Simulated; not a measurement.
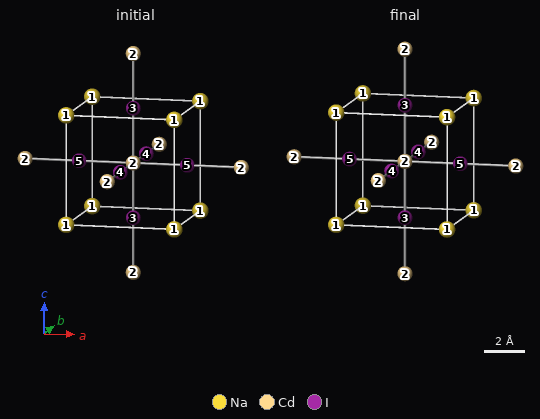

The structure of crystalline NaCdI3 (built on the cubic perovskite type) before (left) and after (right) a relaxation, at one scale.

Style: ball-and-stick. Shown: the cell of the calculation, slightly off an axis.

All numbers below come from an electronic-structure code, DFT, PBEsol, plane waves, PAW.

Input file:
```yaml
crystal:
  lattice:
    - [5.69329666, 0.0, 0.0]
    - [0.0, 5.69329666, 0.0]
    - [0.0, 0.0, 5.69329666]
  atoms:
    - { symbol: Na, position: [0.0, 0.0, 0.0] }
    - { symbol: Cd, position: [0.5, 0.5, 0.5] }
    - { symbol: I, position: [0.5, 0.5, 0.0] }
    - { symbol: I, position: [0.5, 0.0, 0.5] }
    - { symbol: I, position: [0.0, 0.5, 0.5] }
kpoints:
  mp_grid: { grid: [4, 4, 4] }
hamiltonian:
  xc: pbesol
scf:
  occupations: { method: fermi_dirac, width: 0.03 }
relax:
  f_tol: 0.01
  cell: {}
  max_steps: 120
```

Run as
```bash
dft run input.yaml --threads 2 --pin off --max-ram 2211MiB --backend cpu --events-out ev --progress --plain --runs-dir out
```

### Summarise the run.

Over 3 accepted moves (4 points after the start) the energy falls by 17.3 meV per atom. All forces vanish by symmetry, so only the cell relaxes. The pressure goes from 2.07 to −0.01 GPa. At 1 point the geometry stayed and the basis and grid were re-selected for the new cell (energy shift of 0.3 meV per atom at most each time). No atom moves by more than 0.005 Å relative to the cell. Cell: a = b = c 5.693 → 5.838 Å (+2.5 %). Volume +7.8 %. Near-neighbour distances that change, for instance: Cd2–I3 2.847 → 2.919 Å. The space group stays Pm-3m (No. 221).

Time and hardware: a run of the PBEsol relaxation behind this (5 atoms in its input) needed 9.4 s on 2 threads of Intel Xeon Platinum 8375C (Ice Lake), with a peak memory of 0.57 GiB. The host was shared, so the time is rough. The program was a development build.
